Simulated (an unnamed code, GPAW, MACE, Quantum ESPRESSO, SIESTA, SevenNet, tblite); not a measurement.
# Rock-salt ZrC, displaced supercell (64 atoms) in SIESTA

How do the settings of SIESTA change the result for rock-salt ZrC, displaced supercell (64 atoms)? A plane-wave run serves as the yardstick.

Calculated with SIESTA 5.4.2; the method is named at each step.

### 1. Starting point

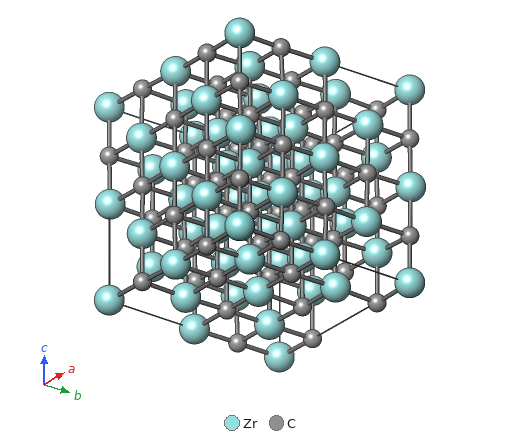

The cell as given, from a free direction (zirconium light teal, carbon grey). Some periodic images of atoms are drawn too.

The cell holds 64 atoms: 32 Zr and 32 C. Its edges and angles: a = 9.396 Å, b = 9.396 Å, c = 9.396 Å, α = 90.0°, β = 90.0°, γ = 90.0°. It derives from ZrC (rock-salt), repeated 2×2×2. Rock-salt ZrC (a = 4.698 Å), 2 x 2 x 2 conventional cells; every coordinate displaced by a Gaussian of 0.02 Å. Then every atom was moved at random, 0.02 Å r.m.s. a Cartesian component.

The yardstick, on the same geometry:

```
method                 : Kohn-Sham DFT, PBE, SSSP efficiency 1.3.0 pseudopotentials, plane waves (Quantum ESPRESSO 7.5); sssp-pbe-1.3.0-efficiency, cutoffs 45/360 Ry, Γ point
r.m.s. force component : 0.3646 eV/Å
longest force          : 1.709 eV/Å
pressure               : -0.472 GPa
time                   : 3.1 min on 2 MPI ranks of Arm Neoverse V2, shared host
CPU time               : 6.3 min
```

### 2. PBE, DZP, shift 0.01 Ry, mesh 300 Ry

Method: Kohn-Sham DFT, PBE, PseudoDojo 0.4.1 norm-conserving pseudopotentials (converted to PSML), numerical atomic orbitals (DZP), diagonalisation.

The .psml files are PseudoDojo norm-conserving potentials that we converted to this format, checked against plane waves on the same files for H, C, O, Si, Ge and Ca alone.

File input.fdf:

```
SystemLabel cell
NumberOfAtoms 64
NumberOfSpecies 2
%block ChemicalSpeciesLabel
  1 40 Zr
  2 6 C
%endblock ChemicalSpeciesLabel
LatticeConstant 1.0 Ang
%block LatticeVectors
  9.39600 0.00000 0.00000
  0.00000 9.39600 0.00000
  0.00000 0.00000 9.39600
%endblock LatticeVectors
PAO.BasisSize DZP
PAO.EnergyShift 0.01 Ry
XC.Functional GGA
XC.Authors PBE
MeshCutoff 300 Ry
%block kgrid_Monkhorst_Pack
  1 0 0 0.0
  0 1 0 0.0
  0 0 1 0.0
%endblock kgrid_Monkhorst_Pack
SolutionMethod diagon
OccupationFunction FD
ElectronicTemperature 580 K
SCF.Mixer.Method Pulay
SCF.Mixer.Weight 0.05
SCF.Mixer.History 8
SCF.Mix Hamiltonian
MaxSCFIterations 300
SCF.DM.Tolerance 1e-04
SCF.H.Tolerance 1.0e-3 eV
WriteForces T
Write.HirshfeldPop T
Write.VoronoiPop T
Write.DM F
Write.H F
XML.Write F
AtomicCoordinatesFormat Fractional
%block AtomicCoordinatesAndAtomicSpecies
  0.99820 0.99985 0.00384 1
  0.24892 0.00241 0.00311 2
  0.99911 0.25047 0.25017 1
  0.24719 0.25458 0.25352 2
  0.25373 0.99699 0.24892 1
  0.99566 0.00217 0.24917 2
  0.24813 0.25811 0.99768 1
  0.99498 0.24470 0.00122 2
  0.00027 0.00379 0.50141 1
  0.25129 0.00228 0.49956 2
  0.00424 0.25087 0.75236 1
  0.25296 0.25111 0.74720 2
  0.24847 0.99712 0.74747 1
  0.99710 0.00052 0.75117 2
  0.25016 0.24357 0.50230 1
  0.99983 0.25221 0.49821 2
  0.99860 0.50055 0.00161 1
  0.25021 0.49861 0.00248 2
  0.99644 0.74693 0.24708 1
  0.24906 0.74977 0.25107 2
  0.24902 0.49579 0.24723 1
  0.00331 0.50324 0.24850 2
  0.24997 0.74873 0.00138 1
  0.00503 0.74983 0.00013 2
  0.00245 0.49331 0.50077 1
  0.25099 0.49711 0.50159 2
  0.00305 0.75038 0.74730 1
  0.25172 0.75311 0.75071 2
  0.24837 0.50134 0.75459 1
  0.99854 0.50227 0.75048 2
  0.24769 0.74578 0.50073 1
  0.99540 0.75220 0.49896 2
  0.49972 0.00513 0.99818 1
  0.74656 0.00054 0.99689 2
  0.49857 0.24880 0.25553 1
  0.74830 0.25067 0.24768 2
  0.75006 0.99764 0.25377 1
  0.50002 0.99842 0.24976 2
  0.75065 0.24853 0.99953 1
  0.50031 0.25112 0.00005 2
  0.49887 0.00003 0.50326 1
  0.74902 0.99979 0.49855 2
  0.50364 0.25131 0.74909 1
  0.75354 0.24954 0.74717 2
  0.74681 0.99651 0.74951 1
  0.50018 0.00052 0.74945 2
  0.74631 0.25173 0.49839 1
  0.50455 0.24825 0.49732 2
  0.49904 0.49326 0.00108 1
  0.75117 0.49514 0.99780 2
  0.50083 0.74877 0.25115 1
  0.74676 0.74423 0.25003 2
  0.74899 0.49472 0.24653 1
  0.50004 0.50156 0.25013 2
  0.75240 0.75209 0.00267 1
  0.50090 0.75082 0.99699 2
[... 4 atom lines left out ...]
  0.75448 0.49967 0.74970 1
  0.50052 0.50203 0.75396 2
  0.75087 0.75155 0.49708 1
  0.49813 0.75014 0.49759 2
%endblock AtomicCoordinatesAndAtomicSpecies
```

The run is started by

```bash
> OMP_NUM_THREADS=1 mpirun -np 2 siesta < input.fdf > output.txt
```

What it wrote:

```text
Version         : 5.4.2
reinit: System Name:
reinit: System Label: cell
initatom: Reading input for the pseudopotentials and atomic orbitals ----------
Species number:   1 Atomic number:   40 Label: Zr
Species number:   2 Atomic number:    6 Label: C
Ground state valence configuration (from tables):   5s02  5p00  4d02  4f00
Ground state valence configuration (from tables):   2s02  2p02  3d00  4f00
---- Processing specs for species: Zr
GGA--PBE XC_GGA_X_PBE--XC_GGA_C_PBE pb
Semicore shell(s) with  8 electrons included in the valence for Zr
---- Processing specs for species: C
GGA--PBE XC_GGA_X_PBE--XC_GGA_C_PBE pb
Semicore shell(s): 4s 4p
Fallback to non-perturbative polarization scheme for Zr
Please see the manual if this is not desired in principle
Zr pseudopotential only contains V_ls up to l=2 -- lmxkb reset.
C pseudopotential only contains V_ls up to l=1 -- lmxkb reset.
Using PAO.SplitTailNorm
%block ChemicalSpeciesLabel
    1   40 Zr                      # Species index, atomic number, species label
    2    6 C                       # Species index, atomic number, species label
%endblock ChemicalSpeciesLabel
%block PAO.Basis                 # Define Basis set
Zr                    5                    # Species label, number of l-shells
 n=4   0   1                         # n, l, Nzeta
   3.170
   1.000
 n=5   0   2                         # n, l, Nzeta
   7.890      5.955
   1.000      1.000
 n=4   1   1                         # n, l, Nzeta
   3.633
   1.000
 n=5   1   1                         # n, l, Nzeta
   7.890
   1.000
 n=4   2   2                         # n, l, Nzeta
   6.204      4.343
   1.000      1.000
C                     2                    # Species label, number of l-shells
 n=2   0   2                         # n, l, Nzeta
   4.484      3.048
   1.000      1.000
 n=2   1   2 P   1                   # n, l, Nzeta, Polarization, NzetaPol
   5.436      3.692
   1.000      1.000
%endblock PAO.Basis
coor:   Atomic-coordinates input format  =     Fractional
siesta: System type = bulk
initatomlists: Number of atoms, orbitals, and projectors:     64  1024   832
siesta: ******************** Simulation parameters ****************************
Total number of electrons:   512.000000
Total ionic charge:   512.000000
 Kpoints in:            1 . Kpoints trimmed:            1
siesta: k-grid: Number of k-points = 1
siesta: k-points from Monkhorst-Pack grid
siesta: k-cutoff (effective) =     4.698 Ang
siesta: k-point supercell and displacements
siesta: k-grid:     1     0     0      0.000
siesta: k-grid:     0     1     0      0.000
siesta: k-grid:     0     0     1      0.000
                     ====================================
                        Single-point calculation
                     ====================================
outcell: Unit cell vectors (Ang):
        9.396000    0.000000    0.000000
        0.000000    9.396000    0.000000
        0.000000    0.000000    9.396000
outcell: Cell vector modules (Ang)   :    9.396000    9.396000    9.396000
outcell: Cell angles (23,13,12) (deg):     90.0000     90.0000     90.0000
outcell: Cell volume (Ang**3)        :    829.5241
Gamma-point calculation with interaction between periodic images
Gamma-point calculation with interaction between periodic images
Some features might not work optimally:
Some features might not work optimally:
e.g. DM initialization from atomic data
e.g. DM initialization from atomic data
new_DM -- step:     1
Initializing Density Matrix...
Attempting to read DM from file... Failed...
DM filled with atomic data:
InitMesh: MESH = 100 x 100 x 100 = 1000000
InitMesh: Mesh cutoff (required, used) =   300.000   313.052 Ry
stepf: Fermi-Dirac step function
        iscf     Eharris(eV)        E_KS(eV)     FreeEng(eV)     dDmax    Ef(eV) dHmax(eV)
   scf:    1   -48666.894139   -49200.481391   -49200.494331  1.696942 -6.889810  8.346426
   scf:    2   -49275.607326   -49239.208569   -49239.227277  0.032991 -6.668575  6.741453
   scf:    3   -49318.465646   -49338.148766   -49338.201192  0.441775 -5.979436  3.471175
   scf:    4   -49345.963839   -49343.010330   -49343.103972  0.050873 -6.145332  1.954007
   scf:    5   -49343.943955   -49343.503126   -49343.602344  0.017667 -6.180867  1.282913
   scf:    6   -49341.435086   -49343.350696   -49343.522414  0.056700 -6.383492  1.655356
[...]
scf:   17   -49344.757468   -49344.757450   -49344.886600  0.000114 -6.423581  0.002106
   scf:   18   -49344.757450   -49344.757450   -49344.886605  0.000114 -6.423656  0.001270
   scf:   19   -49344.757460   -49344.757455   -49344.886608  0.000091 -6.423788  0.000831
SCF Convergence by DM+H criterion
max |DM_out - DM_in|         :     0.0000911874
max |H_out - H_in|      (eV) :     0.0008309082
SCF cycle converged after 19 iterations
Using DM_out to compute the final energy and forces
siesta: E_KS(eV) =           -49344.7575
siesta: E_KS - E_eggbox =    -49344.7575
siesta: Atomic forces (eV/Ang):
     1    0.285223    0.245795   -0.506791
     2    0.136706   -0.075965   -0.328677
     3   -0.061851   -0.210275    0.065729
     4    0.327052   -0.493328   -0.452981
     5   -0.797960    0.179873    0.169384
     6    0.493881   -0.161008    0.086852
[...]
62    0.073337   -0.378858   -0.333098
    63   -0.124836   -0.640617    0.447143
    64    0.090560    0.089953    0.175373
----------------------------------------
   Tot   -0.035867   -0.006744   -0.020732
----------------------------------------
   Max    1.793129
   Res    0.390342    sqrt( Sum f_i^2 / 3N )
----------------------------------------
   Max    1.793129    constrained
Stress tensor Voigt[x,y,z,yz,xz,xy] (kbar):        1.12       -1.25        1.06       -0.40       -0.14       -0.30
(Free)E + p*V (eV/cell)   -49345.0463
Target enthalpy (eV/cell)   -49344.8866
siesta: Program's energy decomposition (eV):
siesta: Ebs     =    -12411.087184
siesta: Eions   =     76914.958891
siesta: Ena     =     17135.153630
siesta: Ekin    =     15949.006871
siesta: Enl     =      4517.542246
siesta: DEna    =       531.128437
siesta: DUscf   =        21.049232
siesta: Ex      =     -9768.830057
siesta: Ec      =      -814.848923
siesta: Exc     =    -10583.678980
siesta: Eharris =    -49344.757460
siesta: Etot    =    -49344.757455
siesta: FreeEng =    -49344.886608
siesta: Final energy (eV):
siesta:  Band Struct. =  -12411.087184
siesta:       Kinetic =   15949.006871
siesta:       Hartree =    5427.377669
siesta:         Exch. =   -9768.830057
siesta:         Corr. =    -814.848923
siesta:   Exch.-corr. =  -10583.678980
siesta:  Ion-electron =  -29951.340389
siesta:       Ion-ion =  -30186.122626
siesta:         Total =  -49344.757455
siesta:         Fermi =      -6.423788
siesta: Stress tensor (static) (eV/Ang**3):
siesta:     0.000698   -0.000189   -0.000089
siesta:    -0.000189   -0.000779   -0.000250
siesta:    -0.000089   -0.000250    0.000659
siesta: Cell volume =        829.524131 Ang**3
siesta: Pressure (static):
siesta:                Solid            Molecule  Units
siesta:          -0.00000210         -0.00032421  Ry/Bohr**3
siesta:          -0.00019251         -0.02976757  eV/Ang**3
siesta:          -0.30842808        -47.69290392  kBar
    Orbital volume contribution        =          51.670648 eV
    (Free)E + p_basis*V_orbitals       =      -49293.215959 eV
    (Free)Eharris+ p_basis*V_orbitals  =      -49293.215964 eV
Hirshfeld Atomic Populations:
Atom #   charge [q] valence [e]  Species
     1     0.242913   11.757087  Zr
     2    -0.235654    4.235654  C
     3     0.244952   11.755048  Zr
     4    -0.238274    4.238274  C
     5     0.245108   11.754892  Zr
     6    -0.238619    4.238619  C
     7     0.244927   11.755073  Zr
     8    -0.250044    4.250044  C
     9     0.244299   11.755701  Zr
    10    -0.247875    4.247875  C
    11     0.243624   11.756376  Zr
    12    -0.242409    4.242409  C
[...]
--------------------
 Total    -0.000029
Voronoi Atomic Populations:
Atom #   charge [q] valence [e]  Species
[...]
59     0.394483   11.605517  Zr
    60    -0.390649    4.390649  C
    61     0.397803   11.602197  Zr
    62    -0.388101    4.388101  C
    63     0.395564   11.604436  Zr
    64    -0.388227    4.388227  C
--------------------
 Total    -0.000029
```

Banners, paths, timers and routine set-up lines are dropped from the logs unmarked, and long logs keep their key lines alone; longer cuts are marked.

Compared with the plane-wave run:

| Property | Result |
| --- | --- |
| r.m.s. force component | 0.3903 eV/Å |
| r.m.s. difference of force components | 52.93 meV/Å |
| longest difference of force vectors | 173.9 meV/Å |
| force difference over r.m.s. force | 14.52 % |
| slope of forces against the reference's | 1.062 |
| correlation of force components | 0.9925 |
| pressure | -0.0309 GPa |
| pressure difference | 0.4411 GPa |

Length of the force difference by element (eV/Å):

| element | atoms | mean | most |
| --- | --- | --- | --- |
| C | 32 | 0.077 | 0.15 |
| Zr | 32 | 0.096 | 0.17 |

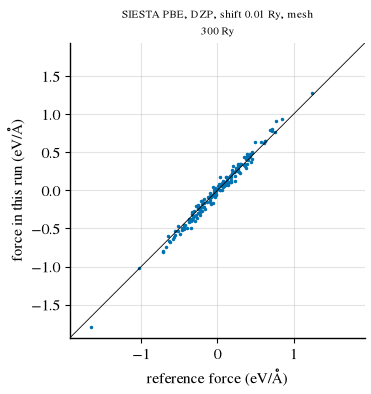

Force components against those of the reference; the line marks equality.

Local excerpt of 9 atoms (numbers count through the whole input) about Zr7, which bears the longest force; x, y, z are measured from there.

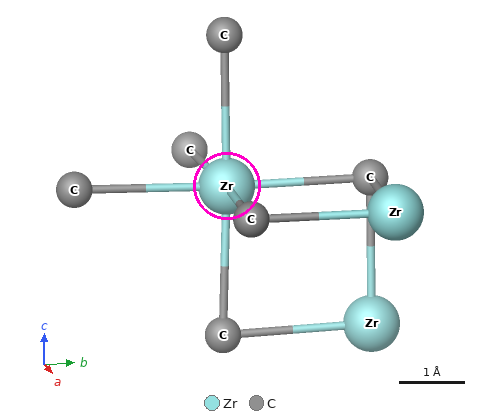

The atoms of the table, within 3.2 Å (arrows a, b, c point along x, y, z); some may hide others; the central atom is ringed.

| atom | x | y | z | distance (Å) | bonds | Hirshfeld charge (e) | Fx | Fy | Fz (eV/Å) |
| --- | --- | --- | --- | --- | --- | --- | --- | --- | --- |
| Zr7 | 0.00 | 0.00 | 0.00 | 0.00 | 6 | 0.24 | -0.02 | -1.79 | 0.43 |
| C18 | 0.02 | 2.26 | 0.05 | 2.26 | 6 | -0.26 | -0.05 | 0.35 | 0.01 |
| C12 | 0.05 | -0.07 | -2.35 | 2.35 | 6 | -0.24 | 0.00 | 0.07 | 0.35 |
| C40 | 2.37 | -0.07 | 0.02 | 2.37 | 6 | -0.25 | -0.04 | -0.37 | -0.12 |
| C8 | -2.38 | -0.13 | 0.03 | 2.38 | 6 | -0.25 | 0.64 | 0.51 | -0.10 |
| C2 | 0.01 | -2.40 | 0.05 | 2.40 | 6 | -0.24 | 0.14 | -0.08 | -0.33 |
| C4 | -0.01 | -0.03 | 2.40 | 2.40 | 6 | -0.24 | 0.33 | -0.49 | -0.45 |
| Zr29 | 0.00 | 2.29 | -2.28 | 3.23 | 6 | 0.24 | 0.33 | -0.13 | -1.02 |
| Zr49 | 2.36 | 2.21 | 0.03 | 3.23 | 6 | 0.24 | 0.44 | 1.28 | -0.24 |

Forces lie 15 % from the reference's.

### 3. PBE, SZ, shift 0.01 Ry, mesh 300 Ry

Method: Kohn-Sham DFT, PBE, PseudoDojo 0.4.1 norm-conserving pseudopotentials (converted to PSML), numerical atomic orbitals (SZ), diagonalisation.

input.fdf: that of step 2 with these lines changed.

```diff
@@ -13,3 +13,3 @@
 %endblock LatticeVectors
-PAO.BasisSize DZP
+PAO.BasisSize SZ
 PAO.EnergyShift 0.01 Ry
```

The run is started by

```bash
> OMP_NUM_THREADS=1 siesta < input.fdf > output.txt
```

What it wrote:

```text
Version         : 5.4.2
reinit: System Name:
reinit: System Label: cell
initatom: Reading input for the pseudopotentials and atomic orbitals ----------
Species number:   1 Atomic number:   40 Label: Zr
Species number:   2 Atomic number:    6 Label: C
Ground state valence configuration (from tables):   5s02  5p00  4d02  4f00
Ground state valence configuration (from tables):   2s02  2p02  3d00  4f00
---- Processing specs for species: Zr
GGA--PBE XC_GGA_X_PBE--XC_GGA_C_PBE pb
Semicore shell(s) with  8 electrons included in the valence for Zr
---- Processing specs for species: C
GGA--PBE XC_GGA_X_PBE--XC_GGA_C_PBE pb
Semicore shell(s): 4s 4p
Zr pseudopotential only contains V_ls up to l=2 -- lmxkb reset.
C pseudopotential only contains V_ls up to l=1 -- lmxkb reset.
[... lines left out ...]
Total number of electrons:   512.000000
[... lines left out ...]
stepf: Fermi-Dirac step function
        iscf     Eharris(eV)        E_KS(eV)     FreeEng(eV)     dDmax    Ef(eV) dHmax(eV)
[... lines left out ...]
SCF Convergence by DM+H criterion
[... lines left out ...]
SCF cycle converged after 19 iterations
[... lines left out ...]
   Max    1.895702
[... lines left out ...]
   Max    1.895702    constrained
Stress tensor Voigt[x,y,z,yz,xz,xy] (kbar):      102.90      100.55      103.41       -0.27       -0.17       -0.22
[... lines left out ...]
siesta: Ekin    =     16350.030161
siesta: Enl     =      4474.134853
siesta: DEna    =       275.442797
siesta: DUscf   =        18.922606
siesta: Ex      =     -9835.471752
siesta: Ec      =      -810.928764
siesta: Exc     =    -10646.400516
siesta: Eharris =    -49307.675369
siesta: Etot    =    -49307.675360
siesta: FreeEng =    -49307.708601
siesta: Final energy (eV):
siesta:  Band Struct. =  -12169.114914
siesta:       Kinetic =   16350.030161
siesta:       Hartree =    5647.240936
siesta:         Exch. =   -9835.471752
siesta:         Corr. =    -810.928764
siesta:   Exch.-corr. =  -10646.400516
siesta:  Ion-electron =  -30472.423315
siesta:       Ion-ion =  -30186.122626
siesta:         Total =  -49307.675360
siesta:         Fermi =      -5.923847
siesta: Stress tensor (static) (eV/Ang**3):
siesta:     0.064222   -0.000137   -0.000106
siesta:    -0.000137    0.062759   -0.000171
siesta:    -0.000106   -0.000172    0.064543
siesta: Cell volume =        829.524131 Ang**3
siesta: Pressure (static):
siesta:                Solid            Molecule  Units
siesta:          -0.00069532         -0.00103467  Ry/Bohr**3
siesta:          -0.06384162         -0.09499932  eV/Ang**3
siesta:        -102.28554433       -152.20569554  kBar
    Orbital volume contribution        =          26.295477 eV
    (Free)E + p_basis*V_orbitals       =      -49281.413124 eV
    (Free)Eharris+ p_basis*V_orbitals  =      -49281.413133 eV
Hirshfeld Atomic Populations:
Atom #   charge [q] valence [e]  Species
     1     0.259420   11.740580  Zr
     2    -0.252492    4.252492  C
     3     0.260527   11.739473  Zr
     4    -0.255010    4.255010  C
     5     0.261499   11.738501  Zr
     6    -0.255142    4.255142  C
[...]
--------------------
 Total    -0.000076
Voronoi Atomic Populations:
Atom #   charge [q] valence [e]  Species
[...]
61     0.348245   11.651755  Zr
    62    -0.338170    4.338170  C
    63     0.345789   11.654211  Zr
    64    -0.337746    4.337746  C
--------------------
 Total    -0.000076
```

Numbers from this run, and their distance from the reference:

```yaml
r_m_s_force_component: 0.4093 eV/Å
r_m_s_difference_of_force_components: 72.61 meV/Å
longest_difference_of_force_vectors: 240.5 meV/Å
force_difference_over_r_m_s_force: 19.91 %
slope_of_forces_against_the_reference_s: 1.11
correlation_of_force_components: 0.989
spacing_of_highest_filled_and_lowest_empty_level: 0.5171 eV
pressure: -10.23 GPa
pressure_difference: -9.757 GPa
```

This is a coarse setting, run to see what it loses.

Against the first run (15 %), the force difference from the reference is 20 %, with 448 basis functions against 1024: the smaller basis costs accuracy.

[end of part 1 of 2]

[Also dropped from logs without a mark: logging warnings of Python, and SIESTA's first energy breakdown and zero terms.]

[Logs are printed without paths, hosts, clocks, repeated set-up lines and the standing remarks that a program may print on its own settings, such as how far it seeks lower states.]

[Hosts, paths, dates, database ids (printed as entryN), source tags and the programs' standing remarks are cut or masked in the printed files.]
